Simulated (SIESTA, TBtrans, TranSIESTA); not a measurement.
# V chain with one bond drawn out by 0.9 Å: electron transport, part 3 of 6

Wanted: T(E) and the current-voltage curve of V chain with one bond drawn out by 0.9 Å. The current runs along the third cell vector; the first and last atoms are layers of the leads.

SIESTA 5.4.2, TranSIESTA 5.4.2 and TBtrans 5.4.2; PBE, numerical atomic orbitals (DZP), PseudoDojo norm-conserving files converted to PSML; Green functions with half-infinite leads (the session's first sound run).

So far, conductance (G₀): step 4 (T(E) at 0 V) 1.02.

## Step 5: The open system under bias, bias 0.3 V

This step: PBE, numerical atomic orbitals (DZP), PseudoDojo norm-conserving files converted to PSML; open system by non-equilibrium Green functions (TranSIESTA 5.4.2).

The lower lead's level is set to +0.15 eV and the upper one's to -0.15 eV. The run starts from the density of the voltage before, since a large jump in bias often fails to converge.

Contents of DEV.fdf:

```
SystemLabel DEV
NumberOfAtoms 12
NumberOfSpecies 1
%block ChemicalSpeciesLabel
  1 23 V
%endblock ChemicalSpeciesLabel
LatticeConstant 1.0 Ang
%block LatticeVectors
  9.000000 0.000000 0.000000
  0.000000 9.000000 0.000000
  0.000000 0.000000 27.300000
%endblock LatticeVectors
AtomicCoordinatesFormat Ang
%block AtomicCoordinatesAndAtomicSpecies
  4.500000 4.500000 1.100000 1
  4.500000 4.500000 3.300000 1
  4.500000 4.500000 5.500000 1
  4.500000 4.500000 7.700000 1
  4.500000 4.500000 9.900000 1
  4.500000 4.500000 12.100000 1
  4.500000 4.500000 15.200000 1
  4.500000 4.500000 17.400000 1
  4.500000 4.500000 19.600000 1
  4.500000 4.500000 21.800000 1
  4.500000 4.500000 24.000000 1
  4.500000 4.500000 26.200000 1
%endblock AtomicCoordinatesAndAtomicSpecies
%block DM.InitSpin
  1 2.00
  2 2.00
  3 2.00
  4 2.00
  5 2.00
  6 2.00
  7 2.00
  8 2.00
  9 2.00
  10 2.00
  11 2.00
  12 2.00
%endblock DM.InitSpin
XC.Functional GGA
XC.Authors PBE
PAO.BasisSize DZP
PAO.EnergyShift 0.01 Ry
PAO.SplitNorm 0.15
Mesh.Cutoff 300 Ry
ElectronicTemperature 300 K
Spin polarized
MaxSCFIterations 120
SCF.MustConverge true
SCF.DM.Tolerance 0.002
SCF.H.Tolerance 0.03 eV
TS.SCF.DM.Tolerance 0.0001
TS.SCF.H.Tolerance 3.675e-04 Ry
SCF.Mixer.Method Pulay
SCF.Mixer.Weight 0.05
SCF.Mixer.History 4
WriteMullikenPop 1
%block kgrid.MonkhorstPack
  1 0 0 0.0
  0 1 0 0.0
  0 0 6 0.0
%endblock kgrid.MonkhorstPack
%block TS.Elecs
  Left
  Right
%endblock TS.Elecs
%block TS.Elec.Left
  HS ELEC.TSHS
  DM-init bulk
  chemical-potential Left
  semi-inf-direction -A3
  electrode-position 1
  bulk true
  Eta 0.0001 eV
  Out-of-core true
  tbt.Out-of-core false
%endblock TS.Elec.Left
%block TS.Elec.Right
  HS ELEC.TSHS
  DM-init bulk
  chemical-potential Right
  semi-inf-direction +A3
  electrode-position end -1
  bulk true
  Eta 0.0001 eV
  Out-of-core true
  tbt.Out-of-core false
%endblock TS.Elec.Right
%block TS.ChemPots
  Left
  Right
%endblock TS.ChemPots
%block TS.ChemPot.Left
  mu V/2
  contour.eq
    begin
      C-Left
      T-Left
    end
%endblock TS.ChemPot.Left
%block TS.Contour.C-Left
  part circle
  from -90.0 eV + V/2 to -10 kT + V/2
  points 40
  method g-legendre
%endblock TS.Contour.C-Left
%block TS.Contour.T-Left
  part tail
  from prev to inf
  points 10
  method g-fermi
%endblock TS.Contour.T-Left
%block TS.ChemPot.Right
  mu -V/2
  contour.eq
    begin
      C-Right
      T-Right
    end
%endblock TS.ChemPot.Right
%block TS.Contour.C-Right
  part circle
  from -90.0 eV - V/2 to -10 kT - V/2
  points 40
  method g-legendre
%endblock TS.Contour.C-Right
%block TS.Contour.T-Right
  part tail
  from prev to inf
  points 10
  method g-fermi
%endblock TS.Contour.T-Right
TS.Elecs.Neglect.Principal true
TS.Contours.Eq.Pole 2.5 eV
%block TS.Contours.nEq
  neq
%endblock TS.Contours.nEq
%block TS.Contour.nEq.neq
  part line
  from -|V|/2 - 5 kT to |V|/2 + 5 kT
  delta 0.02 eV
  method mid-rule
%endblock TS.Contour.nEq.neq
SaveElectrostaticPotential true
DM.UseSaveDM true
SolutionMethod transiesta
TS.Voltage 0.3 eV
TS.SCF.dQ.Converge false
TS.Contours.nEq.Eta 0.005 eV
```

Run with:

```bash
$ OMP_NUM_THREADS=1 mpirun -n 4 siesta DEV.fdf > main.scf0.3.out
```

What it wrote:

```text
[set-up: chosen lines alone; mixer, timer, moment and ruler lines and repeats of a warning are left out throughout]
                           *  WELCOME TO SIESTA  *
reinit: Reading from file DEV.fdf
reinit: System Label: DEV
Semicore shell(s) with  8 electrons included in the valence for V
# WARNING: This information might be incomplete!
siesta: System type = chain
initatomlists: Number of atoms, orbitals, and projectors:     12   228   216
redata: Spin configuration                          = collinear
redata: Mesh Cutoff                                 =   300.0000 Ry
redata: Max. number of SCF Iter                     =      120
Total number of electrons:   156.000000
siesta: k-grid: Number of k-points = 4
ts: Voltage                                         =    0.3000 Volts
ts: Electronic temperature                          =  300.000000 K
ts: Solution method                                 =    BTD
ts:           >> Electrodes <<
ts: >> Left
ts:   Semi-infinite direction for electrode         = negative wrt. E3
ts:   Chemical shift                                =    0.150000 eV
ts:   Electronic temperature                        =  300.000000 K
ts:   Bulk H, S in electrode region                 =    T
ts: >> Right
ts:   Semi-infinite direction for electrode         = positive wrt. E3
ts:   Chemical shift                                =   -0.150000 eV
ts:   Electronic temperature                        =  300.000000 K
ts:   Bulk H, S in electrode region                 =    T
ts:            >> Residual contour <<
ts:    Number of poles                              =   16
ts:    Number of poles                              =   16
ts:          >> Equilibrium contour <<
ts:         >> non-Equilibrium contour <<
 Left principal cell is perfect!
 Right principal cell is perfect!
Attempting to read DM, EDM from TSDE file... Succeeded...
                     *  WELCOME TO TRANSIESTA  *
InitMesh: MESH = 96 x 96 x 288 = 2654208
InitMesh: Mesh cutoff (required, used) =   300.000   307.583 Ry
[...]
transiesta: Charge distribution, target =    156.00000
Total charge                  [Q]  :     87.83436     68.14386    155.97821
Device                        [D]  :     29.13796     22.05096
Left                          [E1] :    28.70102     22.26520
Left                 / device [C1] :     0.36478      0.54677
Right                         [E2] :    28.70102     22.26520
Right                / device [C2] :     0.36477      0.54677
Other                         [O]  :      0.56482      0.46897
Excess charge                [dQ]  : -2.17892E-02
ts-q:         D        E1        C1        E2        C2         dQ    Qup-Qdn
ts-q:    51.326    50.966     1.058    50.966     0.538 -0.112E+00  0.196E+02
[...]
iscf     Eharris(eV)        E_KS(eV)     FreeEng(eV)     dDmax    Ef(eV) dHmax(eV)
ts-scf:    1   -30875.631923   -30884.932048   -30884.932048  0.144015 -3.134239  6.815772
ts-q:    51.522    50.966     0.360    50.966     1.122 -0.309E-01  0.197E+02
ts-scf:    2   -30847.254726   -30878.165527   -30878.165527  0.269473 -3.134239 14.415969
ts-q:    51.116    50.966     0.973    50.966     0.907 -0.386E-01  0.197E+02
ts-scf:    3   -30894.629725   -30891.936916   -30891.936916  0.231576 -3.134239  1.777536
ts-q:    51.219    50.966     0.963    50.966     0.920  0.682E-01  0.198E+02
ts-scf:    4   -30892.377426   -30892.212588   -30892.212588  0.053201 -3.134239  0.559411
ts-q:    51.174    50.966     0.951    50.966     0.910  0.172E-02  0.197E+02
ts-scf:    5   -30891.061888   -30891.645669   -30891.645669  0.007599 -3.134239  0.265938
ts-q:    51.186    50.966     0.941    50.966     0.902 -0.386E-02  0.197E+02
ts-scf:    6   -30890.785276   -30891.216283   -30891.216283  0.003466 -3.134239  0.169073
ts-q:    51.193    50.966     0.929    50.966     0.890 -0.213E-01  0.197E+02
ts-scf:    7   -30890.092357   -30890.656364   -30890.656364  0.004698 -3.134239  0.100923
ts-q:    51.195    50.966     0.926    50.966     0.892 -0.216E-01  0.197E+02
ts-scf:    8   -30890.558377   -30890.607534   -30890.607534  0.003375 -3.134239  0.053571
[... cut ...]
[...]
ts-q:    51.194    50.966     0.943    50.966     0.875 -0.222E-01  0.197E+02
ts-scf:   33   -30890.673566   -30890.673778   -30890.673778  0.000778 -3.134239  0.005203
ts-q:    51.194    50.966     0.945    50.966     0.873 -0.219E-01  0.197E+02
ts-scf:   34   -30890.681903   -30890.677818   -30890.677818  0.001315 -3.134239  0.006794
ts-q:    51.194    50.966     0.946    50.966     0.872 -0.220E-01  0.197E+02
ts-scf:   35   -30890.676325   -30890.677083   -30890.677083  0.000379 -3.134239  0.005963
ts-q:    51.194    50.966     0.947    50.966     0.871 -0.223E-01  0.197E+02
ts-scf:   36   -30890.674781   -30890.675956   -30890.675956  0.000635 -3.134239  0.008006
ts-q:    51.194    50.966     0.948    50.966     0.869 -0.220E-01  0.197E+02
ts-scf:   37   -30890.680771   -30890.678346   -30890.678346  0.000688 -3.134239  0.006006
ts-q:    51.194    50.966     0.948    50.966     0.870 -0.221E-01  0.197E+02
ts-scf:   38   -30890.679039   -30890.678698   -30890.678698  0.000123 -3.134239  0.005994
ts-q:    51.194    50.966     0.949    50.966     0.869 -0.221E-01  0.197E+02
ts-scf:   39   -30890.679380   -30890.679038   -30890.679038  0.000451 -3.134239  0.004962
ts-q:    51.194    50.966     0.949    50.966     0.868 -0.220E-01  0.197E+02
ts-scf:   40   -30890.685093   -30890.682057   -30890.682057  0.000597 -3.134239  0.004641
ts-q:    51.194    50.966     0.950    50.966     0.868 -0.220E-01  0.197E+02
ts-scf:   41   -30890.681752   -30890.681908   -30890.681908  0.000169 -3.134239  0.004062
ts-q:    51.194    50.966     0.949    50.966     0.869 -0.222E-01  0.197E+02
ts-scf:   42   -30890.677990   -30890.679967   -30890.679967  0.000212 -3.134239  0.005141
ts-q:    51.194    50.966     0.949    50.966     0.868 -0.220E-01  0.197E+02
ts-scf:   43   -30890.684548   -30890.682242   -30890.682242  0.000379 -3.134239  0.004623
ts-q:    51.194    50.966     0.949    50.966     0.868 -0.220E-01  0.197E+02
ts-scf:   44   -30890.681784   -30890.682009   -30890.682009  0.000152 -3.134239  0.003469
ts-q:    51.194    50.966     0.949    50.966     0.869 -0.221E-01  0.197E+02
ts-scf:   45   -30890.680392   -30890.681207   -30890.681207  0.000334 -3.134239  0.003980
ts-q:    51.194    50.966     0.949    50.966     0.869 -0.220E-01  0.197E+02
ts-scf:   46   -30890.682205   -30890.681703   -30890.681703  0.000080 -3.134239  0.003630
SCF Convergence by DM+H criterion
max |DM_out - DM_in|         :     0.0000804477
max |H_out - H_in|      (eV) :     0.0036297333
     Q(TS) - Q(dev)          :    -0.0220489944
SCF cycle converged after 46 iterations
[...]
siesta: E_KS(eV) =           -24033.7383
[...]
Max    2.447420    constrained
[...]
Max    2.447420    constrained
[...]
transiesta: Charge distribution, target =    156.00000
Total charge                  [Q]  :     87.83667     68.14128    155.97795
Device                        [D]  :     29.14433     22.04962
Left                          [E1] :    28.70102     22.26520
Left                 / device [C1] :     0.41305      0.53604
Right                         [E2] :    28.70102     22.26520
Right                / device [C2] :     0.31244      0.55626
Other                         [O]  :      0.56482      0.46897
Excess charge                [dQ]  : -2.20490E-02
[...]
siesta: Final energy (eV):
siesta:  Band Struct. =   -4781.353713
siesta:       Kinetic =   10236.476433
siesta:       Hartree =   19093.072385
siesta:         Edftu =       0.000000
siesta:       Eso     =       0.000000
siesta:    Ext. field =       0.000000
siesta:         Exch. =   -3523.204661
siesta:         Corr. =    -214.251630
siesta:     Bulk bias =       0.000000
siesta:   Exch.-corr. =   -3737.456291
siesta:  Ion-electron =  -49434.748253
siesta:       Ion-ion =    -191.082560
siesta:       Ekinion =       0.000000
siesta: D3 dispersion =       0.000000
siesta:         Total =  -24033.738286
ts:         E-dN  =       0.197838
ts:     Band Stru =   -1600.266451
ts:       Kinetic =    3430.380331
ts:      Ion-elec =  -49485.595568
ts:         Total =  -30890.681703
siesta:         Fermi =      -3.134239
siesta: Atomic forces (eV/Ang):
siesta:      1    0.000000   -0.000000   -0.137531
siesta:      2   -0.000000    0.000000   -0.020648
siesta:      3   -0.000000   -0.000000   -0.444979
siesta:      4   -0.000000    0.000000   -0.540216
siesta:      5    0.000000   -0.000000    1.346619
siesta:      6    0.000000    0.000000   -0.928397
siesta:      7   -0.000000   -0.000000    0.722557
siesta:      8   -0.000000   -0.000000   -2.447420
siesta:      9    0.000000    0.000000    1.852822
siesta:     10   -0.000000   -0.000000    0.642078
siesta:     11   -0.000000   -0.000000    0.015654
siesta:     12   -0.000000    0.000000   -0.147055
siesta: ----------------------------------------
siesta:    Tot   -0.000000   -0.000000   -0.086516
[...]
WARNING: BASIS_ENTHALPY and BASIS_HARRIS_ENTHALPY files are deprecated. They will be removed in future releases.
[...]
Mulliken Atomic Populations:
Atom #   charge [q] valence [e]      Sz [e]  Species
     1     0.000000   13.000000    1.632917  V
     2     0.000015   12.999985    1.632914  V
     3     0.007264   12.992736    1.621321  V
     4     0.035067   12.964933    1.535097  V
     5    -0.113567   13.113567    0.237115  V
     6     0.074271   12.925729    3.251992  V
     7     0.074005   12.925995    3.217028  V
     8    -0.137548   13.137548    0.205167  V
     9     0.070187   12.929813    1.479648  V
    10     0.012322   12.987678    1.616331  V
    11     0.000033   12.999967    1.632937  V
    12    -0.000000   13.000000    1.632919  V
-------------------------------------------
 Total     0.022049               19.695387
[...]
dhscf: Vacuum level (max, mean) =   -0.043752   -0.244454 eV
[...]
Job completed
Job completed
```

Elapsed: 48 s, on 4 MPI ranks of Arm Neoverse V2, shared host; peak memory 1.1 GiB.

Numbers from this step:

- excess charge of the open region: -0.022 e

The potential energy less that at 0 V, bias 0.3 V oscillates, so the rows of the table below give means over windows of 2.5 Å about each position, cut where the curve ends. Its maxima inside the range that stand out by 2 % of the span (Å: eV): 8.7: 0.194, 11.8: 0.134, 16.2: -0.102. Its minima: 11.1: 0.107, 15.4: -0.131, 18.6: -0.201.

Electrostatic, mean over the points within 1.5 Å of the atoms' projections. Table of potential energy less that at 0 V, bias 0.3 V by z; means over each step:

```csv
z (Å),"potential energy less that at 0 V, bias 0.3 V (eV)"
0.0,0.150
2.5,0.150
5.0,0.154
7.5,0.177
10.0,0.146
12.5,0.0820
15.0,-0.0912
17.5,-0.154
20.0,-0.178
22.5,-0.156
25.0,-0.151
```

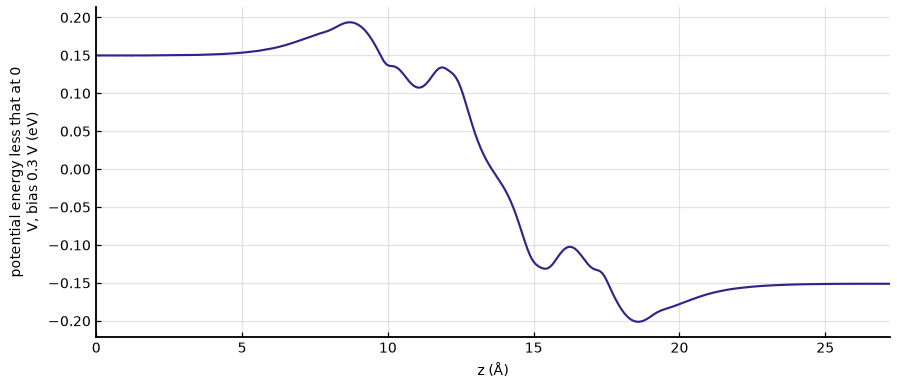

Potential energy less that at 0 V, bias 0.3 V against z.

Mulliken moment by atom:

```csv
atom,Mulliken moment (μB)
V1,1.63
V2,1.63
V3,1.62
V4,1.53
V5,0.24
V6,3.25
V7,3.22
V8,0.20
V9,1.48
V10,1.62
V11,1.63
V12,1.63
```

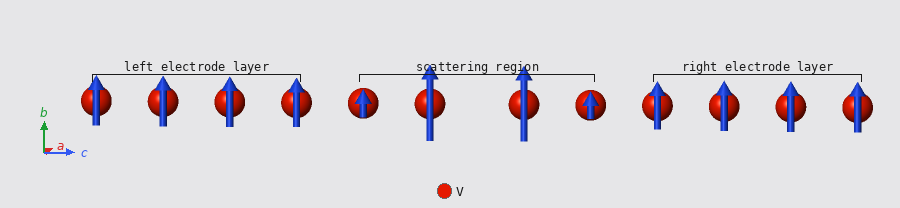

Mulliken moment as arrows, the longest 3.25 μB. Up and down stand for the sign. Arrows give size and sign along the axis of quantisation, drawn up and down the page. Each arrow also spans its atom, so small moments look longer than they are.

The open region is not held to a fixed charge; it ends 0.022 electron under neutrality, which is small.

## Step 6: Transmission and current under bias, bias 0.3 V

This step: PBE, numerical atomic orbitals (DZP), PseudoDojo norm-conserving files converted to PSML; open system by non-equilibrium Green functions (TBtrans 5.4.2).

The transmission is formed anew from the Hamiltonian under bias, and the current is its integral weighted by the difference of the leads' Fermi functions.

Contents of TBT.fdf:

```
TS.Voltage 0.3 eV
%block TBT.k
  1 0 0 0.0
  0 1 0 0.0
  0 0 1 0.0
%endblock TBT.k
%block TBT.Contour.line
  from -2.0125 eV to 2.0125 eV
  delta 0.025 eV
  method mid-rule
%endblock TBT.Contour.line
TBT.T.Bulk true
TBT.DOS.Gf true
TBT.T.Eig 3
TBT.Elecs.Eta 0.0001 eV
TBT.DOS.A true
TBT.Current.Orb true
%include DEV.fdf
```

Run with:

```bash
$ OMP_NUM_THREADS=1 mpirun -n 4 tbtrans TBT.fdf > main.tbt0.3.out
```

What it wrote:

```text
[set-up: chosen lines alone; mixer, timer, moment and ruler lines and repeats of a warning are left out throughout]
                           *  WELCOME TO TBtrans  *
reinit: Reading from file TBT.fdf
reinit: System Label: DEV
tbt: Number of transport k-points = 1
tbt: Electronic temperature (reference)             =  300.0000 K
tbt: Voltage                                        =    0.3000 Volts
tbt:           >> Electrodes <<
tbt: >> Left
tbt:   Chemical shift                               =    0.150000 eV
tbt:   Electronic temperature                       =  300.000000 K
tbt:   Electrode self-energy imaginary Eta          =  0.1000E-03 eV
tbt: >> Right
tbt:   Chemical shift                               =   -0.150000 eV
tbt:   Electronic temperature                       =  300.000000 K
tbt:   Electrode self-energy imaginary Eta          =  0.1000E-03 eV
ts:              >> TBtrans contour <<
 Left principal cell is perfect!
 Right principal cell is perfect!
Region (4): [A]-device
  [ 5 -- 8 ]
  [ 1 -- 4 ]
  [ 5 -- 7 ]
  [ 9 -- 12 ]
  [ 6 -- 8 ]
Region (3): [TRI] device region
tbt: [memory] sum of electrode and sparse: 1.084 MB
tbt: Estimated file size of DEV.TBT_UP.nc: 2.996 MB
[...]
Currents (ensure entire Fermi function window):
Left -> Right, V [V] / I [A]: 0.300000     V / 0.144564E-04 A
Left -> Right, V [V] / P [W]: 0.300000     V / -.217739E-05 W
[...]
tbt: Estimated file size of DEV.TBT_DN.nc: 2.996 MB
[...]
Currents (ensure entire Fermi function window):
Left -> Right, V [V] / I [A]: 0.300000     V / 0.945924E-05 A
Left -> Right, V [V] / P [W]: 0.300000     V / -.142483E-05 W
```

Run time: 4.2 s. Hardware: 4 MPI ranks; peak memory 0.19 GiB.

This step gave:

* transmission of spin up: 1.238
* transmission of spin down: 0.8112
* current: 2.39e-5 A, both spins

Each spin; bias 0.3 V. Transmission against energy, zero at the mean Fermi level:

```csv
energy (eV),up,down
-2.000,0.957,0.297
-1.800,0.949,0.369
-1.600,1.14,0.491
-1.400,1.53,0.663
-1.275,1.59,0.782
-1.200,1.57,0.850
-1.000,1.42,0.981
-0.875,1.34,0.998
-0.800,1.30,0.991
-0.600,1.22,0.941
-0.400,1.33,0.878
-0.350,1.34,0.865
-0.200,1.28,0.833
0.000,1.24,0.811
0.200,1.24,0.812
0.400,1.28,0.832
0.600,1.38,0.874
0.750,1.46,0.925
0.800,1.40,0.948
1.000,0.988,1.05
1.200,0.967,1.07
1.400,0.949,1.03
1.600,0.937,1.07
1.800,0.936,1.13
2.000,0.957,1.21
```

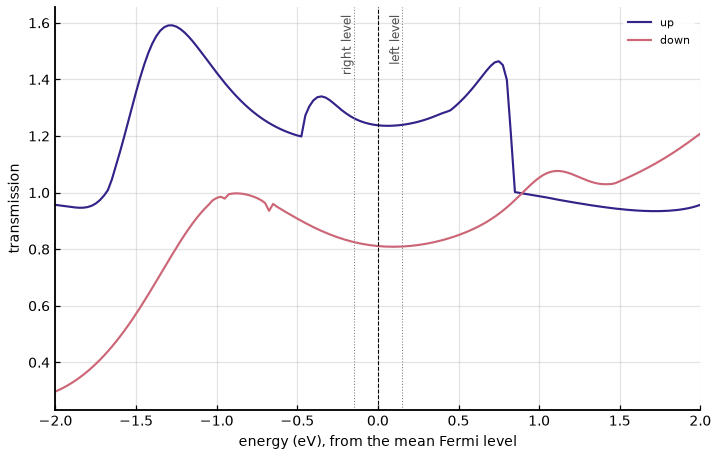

Transmission against energy.

The current is 23.9 μA for both spins, so I/V is 1.03 G0. TBtrans prints each spin apart. By hand: Landauer's sum over the window from -0.15 to 0.15 eV: T (mean of the spins) at five even points is 1.04, 1.03, 1.02, 1.02, 1.02, Simpson's rule gives a mean of 1.03, and I ≈ 77.48 µS × 1.03 × 0.3 V = 23.9 μA, with sharp Fermi edges.

## Step 7: Self-consistent junction under bias, bias 0.6 V

This step: PBE, numerical atomic orbitals (DZP), PseudoDojo norm-conserving files converted to PSML; open system by non-equilibrium Green functions (TranSIESTA 5.4.2).

The bias moves on to 0.6 V from the last converged density.

Edit DEV.fdf of step 5 so:

```diff
@@ -148,3 +148,3 @@
 SolutionMethod transiesta
-TS.Voltage 0.3 eV
+TS.Voltage 0.6 eV
 TS.SCF.dQ.Converge false
```

Run with:

```bash
$ OMP_NUM_THREADS=1 mpirun -n 4 siesta DEV.fdf > main.scf0.6.out
```

What it wrote:

```text
[...]
initatomlists: Number of atoms, orbitals, and projectors:     12   228   216
siesta: k-grid: Number of k-points = 4
ts: Voltage                                         =    0.6000 Volts
Attempting to read DM, EDM from TSDE file... Succeeded...
InitMesh: MESH = 96 x 96 x 288 = 2654208
[...]
iscf     Eharris(eV)        E_KS(eV)     FreeEng(eV)     dDmax    Ef(eV) dHmax(eV)
[...]
ts-scf:   50   -30890.628037   -30890.627293   -30890.627293  0.000234 -3.134239  0.001463
ts-q:    51.210    50.966     0.979    50.966     0.822 -0.232E-01  0.197E+02
[...]
ts-q:    51.210    50.966     0.979    50.966     0.822 -0.232E-01  0.197E+02
ts-scf:   53   -30890.628980   -30890.628581   -30890.628581  0.000066 -3.134239  0.000946
[...]
SCF Convergence by DM+H criterion
max |DM_out - DM_in|         :     0.0000659765
max |H_out - H_in|      (eV) :     0.0009464605
     Q(TS) - Q(dev)          :    -0.0232427435
SCF cycle converged after 53 iterations
Total charge                  [Q]  :     87.84086     68.13589    155.97676
Excess charge                [dQ]  : -2.32427E-02
siesta:         Total =  -24033.685164
siesta:         Fermi =      -3.134239
dhscf: Vacuum level (max, mean) =    0.106257   -0.243653 eV
Job completed
```

Wall time 57 s (4 MPI ranks); peak memory 1.1 GiB.

The potential energy less that at 0 V, bias 0.6 V oscillates, so the rows of the table below give means over windows of 2 Å about each position, cut where the curve ends. Its maxima inside the range that stand out by 2 % of the span (Å: eV): 8.6: 0.377, 11.8: 0.268, 16.2: -0.197. Its minima: 11.1: 0.217, 15.4: -0.256, 18.6: -0.410.

Electrostatic, mean over the points within 1.5 Å of the atoms' projections. Table of potential energy less that at 0 V, bias 0.6 V by z; means over each step:

```csv
z (Å),"potential energy less that at 0 V, bias 0.6 V (eV)"
0,0.300
2,0.299
4,0.301
6,0.316
8,0.359
10,0.287
12,0.222
14,-0.0696
16,-0.229
18,-0.351
20,-0.359
22,-0.316
24,-0.304
26,-0.302
```

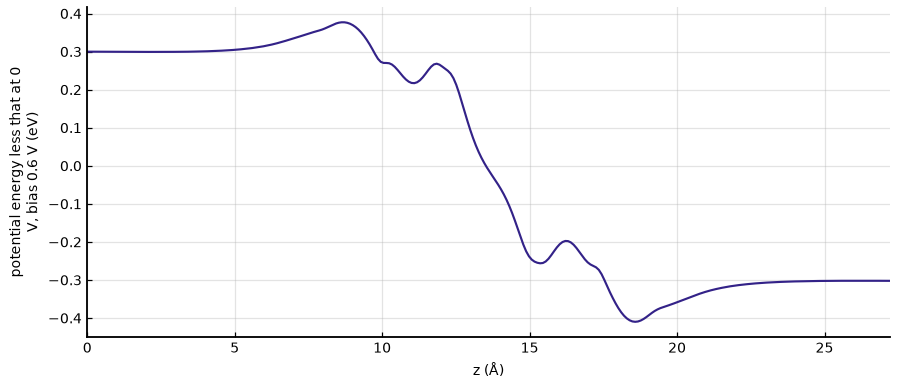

Potential energy less that at 0 V, bias 0.6 V against z.

The open region is not held to a fixed charge; it ends 0.023 electron under neutrality, which is small. The potential overshoots the leads' levels inside the junction.

(Continued in part 4 of 6.)

[Logs are printed without paths, hosts, clocks, repeated set-up lines and the standing remarks that a program may print on its own settings, such as how far it seeks lower states.]

[Hosts, paths, dates, database ids (printed as entryN), source tags and the programs' standing remarks are cut or masked in the printed files.]

[The hand estimate by Mott's formula is printed only where it lies within 25 % of the full integral.]
